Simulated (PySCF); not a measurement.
**C6H9NO2Si: density, localisation and related maps**

| atom | x (Å) | y (Å) | z (Å) |
| --- | --- | --- | --- |
| C | -1.5482 | 3.0127 | -0.1695 |
| C | -1.8768 | 1.8586 | -0.2569 |
| C | -2.3397 | 0.5416 | -0.3671 |
| C | -1.5809 | -0.5737 | -0.3506 |
| C | -2.2126 | -1.8974 | -0.4777 |
| N | -1.6211 | -3.0083 | -0.4826 |
| O | -0.2508 | -0.6299 | -0.2258 |
| Si | 0.9373 | 0.4331 | 0.0453 |
| O | 2.1459 | -0.6350 | 0.1042 |
| C | 3.4899 | -0.3512 | 0.3237 |
| H | -1.2416 | 4.0126 | -0.0920 |
| H | -3.4098 | 0.4297 | -0.4774 |
| H | -3.2943 | -1.9037 | -0.5742 |
| H | -0.6072 | -2.9276 | -0.3865 |
| H | 1.0962 | 1.3630 | -1.0709 |
| H | 0.7508 | 1.1314 | 1.3159 |
| H | 3.6520 | -0.0406 | 1.3586 |
| H | 3.8356 | 0.4496 | -0.3340 |
| H | 4.0656 | -1.2556 | 0.1251 |

Geometry: GFN2-xTB.

Computed with PBE0/pcSseg-1, SCF density, gas phase, non-relativistic (PySCF 2.14.0).

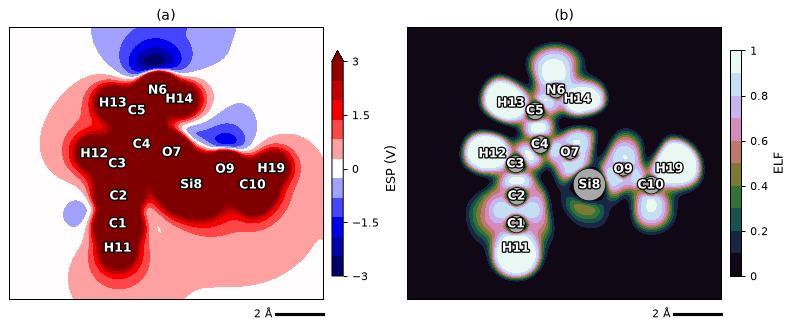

Figure 1. (a) electrostatic potential; (b) electron localisation function on the plane of atoms C2, C3 and C4. Grey discs cover the atomic cores in the ELF map.

### Read the bonding off the picture.

The section cuts through C, N, O, Si and H sites. C–C (1.20 Å): the ELF peaks at about 0.85 between the atoms: a multiple bond. C–N (1.26 Å): the ELF peaks at about 0.90 between the atoms: a short, multiple covalent bond. C–O (1.34 Å): the ELF peaks at about 0.85 between the atoms; a polar covalent bond. Si–O (1.61 Å): the ELF peaks at about 0.85 between the atoms: a polar covalent bond. N–H (1.02 Å): the ELF climbs to about 1 towards the hydrogen, as it does in any bond to H (an ordinary covalent bond to hydrogen). The ELF also peaks beside O9, O7 and N6, away from the bonds: lone-pair regions. In this plane, outside the dense part of the molecule, the potential is most negative (−2.9 V) near N6.

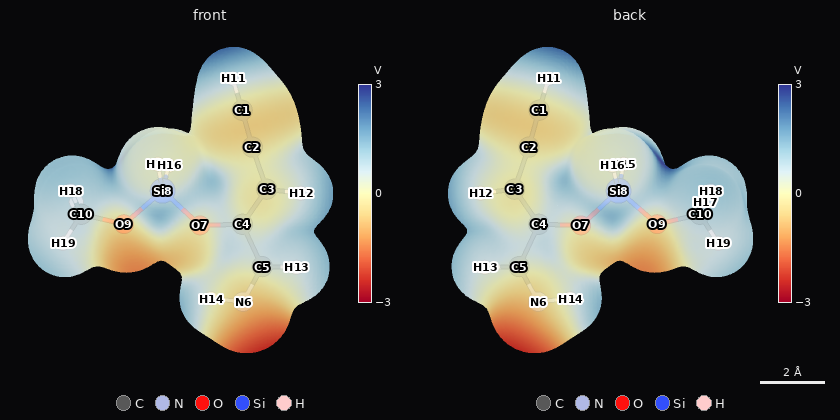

Figure 2. The molecular electrostatic potential painted on the density surface at 0.004 e/bohr³, seen from the front and from behind; red is negative and blue positive.

### Where is the surface potential most negative and most positive?

The most negative region (about −2.3 V, or −53 kcal/mol for a unit charge) lies over N6, the most positive (about +2.7 V, or +62 kcal/mol for a unit charge) over Si8. N6 is a likely acceptor of a hydrogen bond.

### What dipole moment does the calculation give?

Its dipole moment is 3.83 D.

The PBE0/pcSseg-1 NMR shielding run behind this (19 atoms in its input) took 64 s of wall time on one thread of Arm Neoverse V1, with a peak memory of 1.1 GiB. The host was shared with other jobs.
